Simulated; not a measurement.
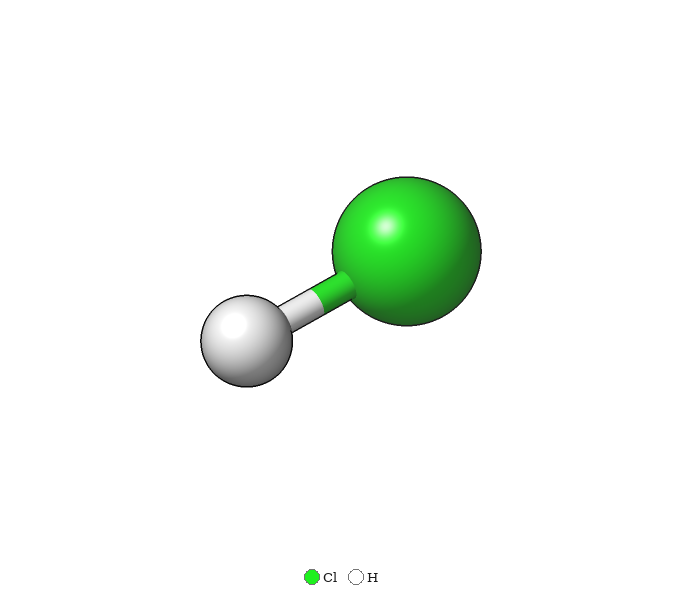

Ball-and-stick drawing of a structure. Every bond is drawn as one stick, whatever its order.

The geometry was computed by an optimisation with PBE0-D4/def2-TZVP. No frequency run is at hand to confirm it as a minimum.

Identify the structure.

Formula HCl. The point group is C∞v.

The PBE0-D4/def2-TZVP relaxation behind this (2 atoms in its input) took 0.6 s of wall time on 2 threads of AMD EPYC 9R14. The host was shared with other jobs. The program was a development build.
